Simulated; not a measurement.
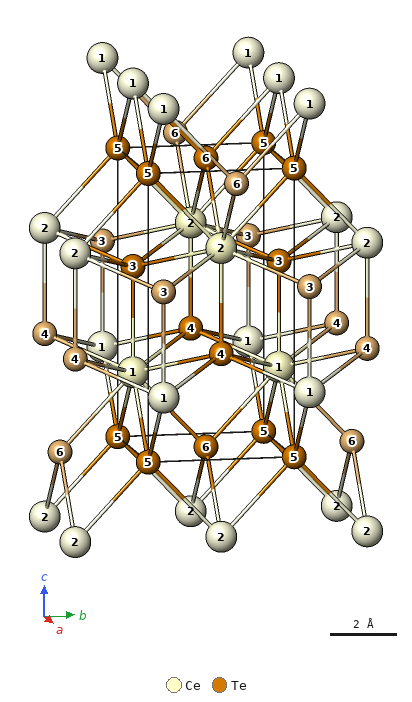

The structure as given in the input (ball-and-stick view of the cell of the calculation, seen slightly off an axis; neighbours outside the cell are drawn fainter; atoms are numbered from 1 in the order of the input).

## Run report: CeTe2, single-point calculation

System: CeTe2 (6 atoms in the cell).
Method: DFT, PBE, plane waves, PAW, no spin polarisation.

The structure was built on a prototype by a generator; it need not be a known phase. Figures and captions count atoms from 1; the log counts them from 0 in places.

What the program printed:
```
Warning: basis.ecutwfc = 420 eV is below the records' recommended 640 eV, and the density's cutoff is lower with it unless basis.ecutrho_ratio is high enough to keep the records' density cutoff: compare with a run at a higher cutoff
Warning: basis.ecutrho_ratio = 4 (ecutrho = 1680 eV) is below the records' recommended 3440 eV
band count auto-derived: 63 (N_el = 88.0; filled up to band 44; 53 by the electrons, moments and atoms)
Engine: dft, x86_64-unknown-linux-gnu
Pseudopotentials: kind: paw
Pseudopotential: Ce, paw, valence charge 12, recommended cutoff 430 eV (normal), Ce.paw
Pseudopotential: Te, paw, valence charge 16, recommended cutoff 640 eV (normal), Te.paw
Functional definition: PBE
  parameter kappa = 0.804
  parameter beta = 0.06672455060314922
  exchange = pbe_x(kappa = kappa, mu = beta*pi^2/3)
  correlation = pbe_c(beta = beta)
Crystal: 6 atoms, lattice volume = 186.325 Å³
Basis set: ecut = 420 eV, 3669 PW (Γ), exchange–correlation on 128×128×240 points (64 copies of the dense FFT grid, shifted against one another)
Bands: 63, of which v1, the nominal top of the filled ones, is band 44 counted from 1 (43 counted from 0)
Symmetry: 16 space group operations
Space group: P4/nmm (ITA 129), of the structure as read, at distance tolerance 5.7e-5 Å
k-points: 30 of 144
Non-local potential: Ce, projectors of the file, l = 0: 2, l = 1: 2, l = 2: 2, l = 3: 3
Non-local potential: Te, projectors of the file, l = 0: 2, l = 1: 2, l = 2: 3, l = 3: 2
PAW form: soft (Blöchl's): semilocal exchange-correlation on the pseudo side does not see the compensation charge
PAW one-centre angular grid: Ce, 590 points (default); XC on 64 Gauss nodes
PAW one-centre angular grid: Te, 590 points (default); XC on 64 Gauss nodes
Initial density: superposition of atomic densities (chi_scale 0.1, normalization cell, long waves kept (reshape's long-wave potential 0.12 eV rms))
Initial wavefunctions: pseudopotential atomic-orbital guess
Functional: x = pbe(κ = 0.804, μ = 0.2195149727645171), c = pbe(β = 0.06672455060314922)
SCF iter   1: F=—  HF=-41115.126108 eV  |F-HF|=—  |Δ(HF+E_count)|=         —  Δρ=5.15e-1  dr2=7.33e2  ethr=3.10e-3  ⟨swp⟩=9.2  Hψ=11233  notcnv=0  defer=12
preconditioner: auto → Kerker (q_TF=auto, 2.408 Å⁻¹)  [metal: Δε(μ)=0.001 eV  Ē_g=8.057 eV  σ=0.050 eV  W_gap=0.01  n_scr=46 (ndim 8)  ℏωp=18.0 eV  f_vac=0.000  D(μ)=123.32/eV (n_scr^D=4118)]
SCF iter   2: F=—  HF=-41102.790124 eV  |F-HF|=—  |Δ(HF+E_count)|=    1.23e1  Δρ=2.75e-1  dr2=2.14e2  ethr=3.10e-3  ⟨swp⟩=3.5  Hψ=4090  notcnv=0  defer=198
SCF iter   3: F=—  HF=-41101.697122 eV  |F-HF|=—  |Δ(HF+E_count)|=    1.09e0  Δρ=2.61e-1  dr2=1.50e2  ethr=3.10e-3  ⟨swp⟩=4.8  Hψ=4214  notcnv=0  defer=172
SCF iter   4: F=—  HF=-41096.103640 eV  |F-HF|=—  |Δ(HF+E_count)|=    5.59e0  Δρ=9.52e-2  dr2=1.90e1  ethr=3.10e-3  ⟨swp⟩=4.0  Hψ=3691  notcnv=0  defer=182
SCF iter   5: F=—  HF=-41094.947364 eV  |F-HF|=—  |Δ(HF+E_count)|=    1.16e0  Δρ=3.45e-2  dr2=2.77e0  ethr=3.10e-3  ⟨swp⟩=4.3  Hψ=3750  notcnv=0  defer=160
SCF iter   6: F=—  HF=-41094.806811 eV  |F-HF|=—  |Δ(HF+E_count)|=   1.41e-1  Δρ=1.24e-2  dr2=3.66e-1  ethr=3.10e-3  ⟨swp⟩=3.0  Hψ=2408  notcnv=0  defer=160
SCF iter   7: F=—  HF=-41094.797258 eV  |F-HF|=—  |Δ(HF+E_count)|=   9.55e-3  Δρ=9.05e-3  dr2=9.86e-2  ethr=4.16e-4  ⟨swp⟩=4.8  Hψ=3842  notcnv=0  defer=118
SCF iter   8: F=—  HF=-41094.786902 eV  |F-HF|=—  |Δ(HF+E_count)|=   1.04e-2  Δρ=4.65e-3  dr2=3.41e-2  ethr=1.12e-4  ⟨swp⟩=3.8  Hψ=3514  notcnv=0  defer=92
SCF iter   9: F=—  HF=-41094.784260 eV  |F-HF|=—  |Δ(HF+E_count)|=   2.64e-3  Δρ=2.33e-3  dr2=1.09e-2  ethr=3.87e-5  ⟨swp⟩=3.0  Hψ=2797  notcnv=0  defer=92
SCF iter  10: F=—  HF=-41094.783739 eV  |F-HF|=—  |Δ(HF+E_count)|=   5.20e-4  Δρ=2.09e-3  dr2=2.28e-3  ethr=1.24e-5  ⟨swp⟩=3.0  Hψ=3186  notcnv=0  defer=92
SCF iter  11: F=—  HF=-41094.783416 eV  |F-HF|=—  |Δ(HF+E_count)|=   3.23e-4  Δρ=5.39e-4  dr2=8.43e-4  ethr=2.59e-6  ⟨swp⟩=2.3  Hψ=3081  notcnv=0  defer=92
SCF iter  12: F=—  HF=-41094.783351 eV  |F-HF|=—  |Δ(HF+E_count)|=   6.51e-5  Δρ=1.73e-4  dr2=1.05e-4  ethr=9.58e-7  ⟨swp⟩=2.0  Hψ=2433  notcnv=0  defer=92
SCF iter  13: F=—  HF=-41094.783333 eV  |F-HF|=—  |Δ(HF+E_count)|=   1.84e-5  Δρ=5.99e-5  dr2=6.27e-6  ethr=1.20e-7  ⟨swp⟩=2.1  Hψ=2676  notcnv=0  defer=92
SCF iter  14: F=—  HF=-41094.783338 eV  |F-HF|=—  |Δ(HF+E_count)|=   5.34e-6  Δρ=1.73e-5  dr2=3.88e-7  ethr=7.13e-9  ⟨swp⟩=2.9  Hψ=3393  notcnv=0  defer=92
SCF iter  15: F=-41094.783338 eV  HF=-41094.783338 eV  |F-HF|=1.70e-8  |Δ(HF+E_count)|=   1.14e-7  Δρ=5.04e-6  dr2=3.36e-8  ethr=1.14e-10  ⟨swp⟩=27.0  Hψ=25980  notcnv=0
SCF 1 converged in 15 iterations: F = -41094.783338 eV  dr2 = 3.36e-8
  greatest PAW one-centre occupation: 0.970 electrons in one spin orbital (limit 2), on the Te atom at site 5 (counted from 0), in its partial waves of l = 2
```

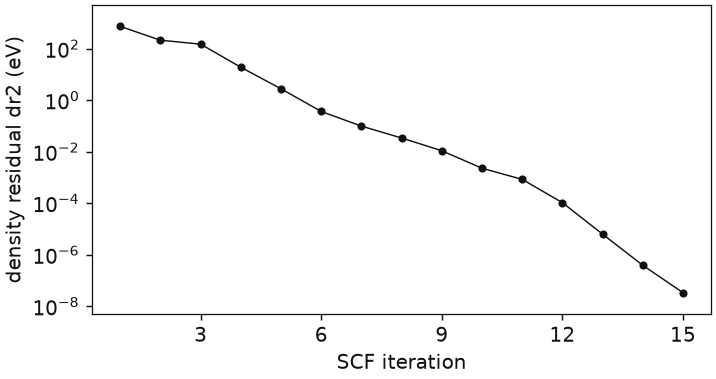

Convergence of the self-consistent field: density residual dr2 against the SCF iteration. The residual falls at every step.

```
SCF converged after 15 iterations
Free energy (F): -41094.783338 eV
Harris-Foulkes:  -41094.783338 eV  (|F-HF|=1.70e-8)
Internal energy: -41094.758108 eV  (E = F + TS)
E sigma→0 (E₀):  -41094.770723 eV
Entropy (-TS):   -0.025230 eV (-4.205 meV/atom)
Fermi energy:    11.886793 eV
--- Per-component energies (eV) ---
  E_band       = -955.129469
  E_kinetic    = 2794.882788
  E_local      = -6820.901241  (includes V_loc(G=0)·N_el)
  E_nonlocal   = -1470.725098
  E_hartree    = 2831.595112
  E_xc         = -2915.225829
  E_vxc        = -1216.783825  (∫ρ·V_xc dr)
  E_paw        = -27035.276825  (= ΣΔE_a)
  E_vpaw       = 95.210780  (= ΣTr[D̂ρ^β])
  E_aug_tail   = -0.001994  (compensation charges beyond the density's cutoff)
  E_ewald      = -8479.105023
  E_smearing   = -0.025230  (= −TS)
  E_closure    = 0.000000  (closes the sum)
  Σ components = -41094.783338   (vs F -41094.783338, Δ=0.00e0)
--- Forces (eV/Å), atoms counted from 1 ---
  atom   1  Ce     0.00000000     0.00000000    -0.02335554
  atom   2  Ce     0.00000000     0.00000000     0.02335554
  atom   3  Te     0.00000000     0.00000000     0.02031661
  atom   4  Te     0.00000000     0.00000000    -0.02031661
  atom   5  Te     0.00000000     0.00000000    -0.00000000
  atom   6  Te     0.00000000     0.00000000     0.00000000
  max |Σ_I F_I| component: 8.67e-18 eV/Å
--- Stress (GPa, compression-positive) ---
       -0.890980       0.000000       0.000000
        0.000000      -0.890980       0.000000
        0.000000       0.000000      -1.007051
  P = ⅓ Tr σ = -0.9297 GPa (-9.297 kbar)
--- Band table (eV; the first three rows and the last of 30) ---
  k-point 0: bands = ["-25.7792", "-25.7736", "-25.7250", "-25.7035", "-25.6920", "-25.6920", "-25.6659", "-25.6659", "-25.6407", "-25.6272", "-25.0982", "-25.0903", "-25.0851", "-25.0851", "-25.0830", "-25.0753", "-25.0675", "-25.0670", "-25.0670", "-25.0592", "-23.2526", "-23.2483", "-6.2378", "-6.0850", "-6.0497", "-6.0497", "-6.0339", "-6.0339", "-1.1375", "0.6823", "1.0696", "2.2046", "7.3077", "7.3955", "7.3955", "8.4024", "9.3215", "9.3917", "9.3917", "10.4637", "10.4637", "11.4122", "11.5829", "11.9344", "11.9344", "11.9644", "11.9668", "11.9668", "11.9684", "12.0095", "12.0506", "12.0817", "12.1952", "12.2237", "12.2237", "12.3787", "12.3787", "12.5849", "12.5849", "12.9364", "13.3890", "13.6827", "14.0908"]
  k-point 1: bands = ["-25.7791", "-25.7769", "-25.7205", "-25.6912", "-25.6742", "-25.6742", "-25.6508", "-25.6508", "-25.6430", "-25.6315", "-25.0968", "-25.0892", "-25.0773", "-25.0712", "-25.0707", "-25.0664", "-25.0664", "-25.0614", "-25.0523", "-25.0523", "-23.2522", "-23.2487", "-6.2176", "-6.1077", "-6.0474", "-6.0474", "-6.0361", "-6.0361", "-1.0938", "0.5524", "1.1415", "2.2047", "7.2739", "7.3961", "7.3961", "8.7163", "9.2986", "9.3677", "9.3677", "10.5083", "10.5083", "10.8155", "11.6833", "11.8674", "11.8674", "11.9602", "11.9662", "12.0141", "12.0306", "12.0306", "12.0448", "12.1296", "12.1836", "12.1836", "12.2305", "12.3801", "12.3801", "12.6884", "12.6884", "13.2134", "13.4294", "13.6374", "14.1436"]
  k-point 2: bands = ["-25.7786", "-25.7698", "-25.7208", "-25.6879", "-25.6722", "-25.6722", "-25.6596", "-25.6596", "-25.6508", "-25.6197", "-25.0890", "-25.0806", "-25.0789", "-25.0742", "-25.0698", "-25.0698", "-25.0654", "-25.0634", "-25.0561", "-25.0561", "-23.2516", "-23.2493", "-6.1784", "-6.1493", "-6.0430", "-6.0430", "-6.0405", "-6.0405", "-1.0463", "0.4420", "1.1903", "2.2048", "7.2419", "7.3966", "7.3966", "9.2766", "9.2960", "9.3448", "9.3448", "10.0189", "10.5533", "10.5533", "11.7879", "11.8297", "11.8297", "11.9456", "11.9704", "12.0218", "12.0359", "12.0819", "12.0819", "12.1320", "12.1320", "12.1444", "12.2873", "12.3808", "12.3808", "12.7924", "12.7924", "13.5183", "13.5434", "13.7110", "14.0409"]
  k-point 29: bands = ["-25.7479", "-25.7479", "-25.7193", "-25.7193", "-25.6729", "-25.6729", "-25.6504", "-25.6504", "-25.6205", "-25.6205", "-25.0893", "-25.0893", "-25.0668", "-25.0668", "-25.0583", "-25.0583", "-25.0539", "-25.0539", "-25.0498", "-25.0498", "-23.2383", "-23.2383", "-6.1696", "-6.1696", "-6.1581", "-6.1581", "-6.0899", "-6.0899", "0.5427", "0.5427", "1.0105", "1.0105", "5.9978", "5.9978", "8.1191", "8.1191", "8.7159", "8.7159", "9.6957", "9.6957", "9.9166", "9.9166", "11.9422", "11.9422", "11.9741", "11.9741", "11.9765", "11.9765", "11.9939", "11.9939", "12.0109", "12.0109", "12.1054", "12.1054", "12.1105", "12.1105", "13.8743", "13.8743", "14.1324", "14.1324", "14.5937", "14.5937", "14.8415"]
```

File rho_z.tsv:
```
# z_ang	rho[e/angstrom^3]
# format = dft-planar-average/11
# lattice	4.559373465	0.000000000	0.000000000
# lattice	0.000000000	4.559373465	0.000000000
# lattice	0.000000000	0.000000000	8.963162318
# sites	6
# site	58	2.279686733	0.000000000	2.398921046
# site	58	0.000000000	2.279686733	6.564241273
# site	52	2.279686733	0.000000000	5.680206951
# site	52	0.000000000	2.279686733	3.282955367
# site	52	0.000000000	0.000000000	0.000000000
# site	52	2.279686733	2.279686733	0.000000000
0.000000	1.245167e0
0.149386	1.194653e0
0.298772	1.052122e0
0.448158	8.214717e-1
0.597544	5.525668e-1
0.746930	3.475592e-1
0.896316	2.395167e-1
1.045702	1.882989e-1
1.195088	1.612937e-1
1.344474	1.541922e-1
1.493860	1.698158e-1
1.643246	2.070822e-1
1.792632	2.618027e-1
1.942019	3.223553e-1
2.091405	3.740485e-1
2.240791	4.158653e-1
2.390177	4.595615e-1
2.539563	5.193491e-1
2.688949	6.050224e-1
2.838335	6.982141e-1
2.987721	7.563393e-1
3.137107	7.662497e-1
3.286493	7.371081e-1
3.435879	6.715842e-1
3.585265	5.742649e-1
3.734651	4.438033e-1
3.884037	3.031116e-1
4.033423	2.010748e-1
4.182809	1.514661e-1
4.332195	1.326345e-1
4.481581	1.275283e-1
4.630967	1.326345e-1
4.780353	1.514661e-1
4.929739	2.010748e-1
5.079125	3.031116e-1
5.228511	4.438033e-1
5.377897	5.742649e-1
5.527283	6.715842e-1
5.676669	7.371081e-1
5.826056	7.662497e-1
5.975442	7.563393e-1
6.124828	6.982141e-1
6.274214	6.050224e-1
6.423600	5.193491e-1
6.572986	4.595615e-1
6.722372	4.158653e-1
6.871758	3.740485e-1
7.021144	3.223553e-1
7.170530	2.618027e-1
7.319916	2.070822e-1
7.469302	1.698158e-1
7.618688	1.541922e-1
7.768074	1.612937e-1
7.917460	1.882989e-1
8.066846	2.395167e-1
8.216232	3.475592e-1
8.365618	5.525668e-1
8.515004	8.214717e-1
8.664390	1.052122e0
8.813776	1.194653e0
```

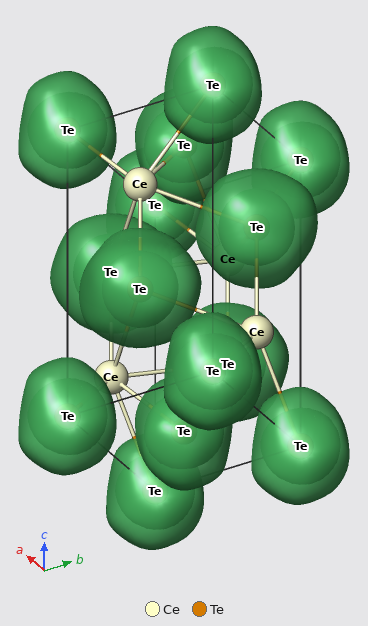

Isosurface of the ELF at 0.5 (green), seen at an oblique angle. Core shells and regions of very low density are left out. Sticks mark near contacts. The outline is the cell set on symmetry axes. Along the contacts the grid gives the following. Ce–Te (3.28 Å): the ELF peaks at about 0.80 in the valence shell of Te, 1.2 Å from its nucleus, and drops to about 0.25 between the two atoms; no shared pair; the contact is polar. Ce–Te (3.34 Å): the ELF peaks at about 0.75 in the valence shell of Te, 1.2 Å from its nucleus, and drops to about 0.20 between the two atoms (no shared pair; the contact is polar). In a PAW calculation such maps are meaningful between the atoms, not at the nuclei.

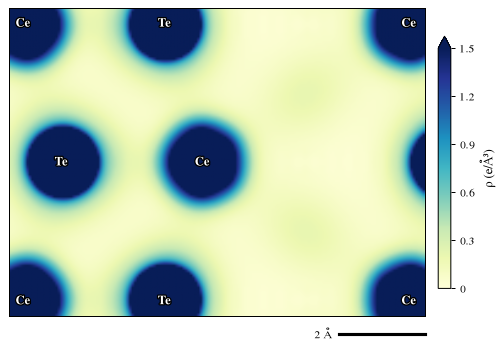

Valence charge density (pseudo) on the (11̄0) plane of the conventional cell. The section cuts through Ce and Te sites. Ce–Te (3.28 Å): ρ at the midpoint is about 0.22 e/Å³. Ce–Te (3.34 Å): ρ is about 0.18 e/Å³ halfway. Away from the nuclei the density in this plane falls to 0.02 e/Å³ at its lowest.

This output came from the following input.

The input:
```yaml
crystal:
  lattice:
    - [4.559373465, 0.0, 0.0]
    - [0.0, 4.559373465, 0.0]
    - [0.0, 0.0, 8.9631623181]
  atoms:
    - { symbol: Ce, position: [0.5, 0.0, 0.2676422629] }
    - { symbol: Ce, position: [0.0, 0.5, 0.7323577371] }
    - { symbol: Te, position: [0.5, 0.0, 0.6337280024] }
    - { symbol: Te, position: [0.0, 0.5, 0.3662719976] }
    - { symbol: Te, position: [0.0, 0.0, 0.0] }
    - { symbol: Te, position: [0.5, 0.5, 0.0] }
basis:
  ecutwfc: 420
  ecutrho_ratio: 4
  xc_grid: 4
kpoints:
  mp_grid: { grid: [6, 6, 4] }
hamiltonian:
  xc: pbe
  pseudopotentials: { kind: paw, source: dft }
scf:
  occupations: { method: gaussian, width: 0.05 }
output:
  forces: true
  stress: true
  write_density: true
  write_potential: true
  elf: true
  volumetric_format: npy
```

Run as:
```bash
dft run input.yaml --threads 8 --pin off --max-ram 15360MiB --backend cpu --events-out ev --progress --plain --runs-dir out
```

Key numbers:

| quantity | value |
| --- | --- |
| outcome | converged |
| space group (tolerance 0.01 Å) | P4/nmm (129) |
| electrons treated | 88 |
| free energy | −41094.7833 eV |
| Fermi energy | 11.887 eV |
| pressure | −0.93 GPa |
| largest force (length of the vector) | 0.023 eV/Å |
| hardware | 8 threads of AMD EPYC (Zen 5), 32 GiB of memory available, shared host |
| wall time | 2.3 s (CPU time 16 s) |
| peak memory | 1.1 GiB |

Notes:

Settings chosen away from the usual ones: basis.xc_grid = 4, hamiltonian.pseudopotentials = {"kind": "paw", "source": "dft"}. Warnings of the run: the cutoff is below the recommended one. The f shell of Ce is treated without spin polarisation, U or localised f states, so volume, moduli and energies can differ much from those of the real material.
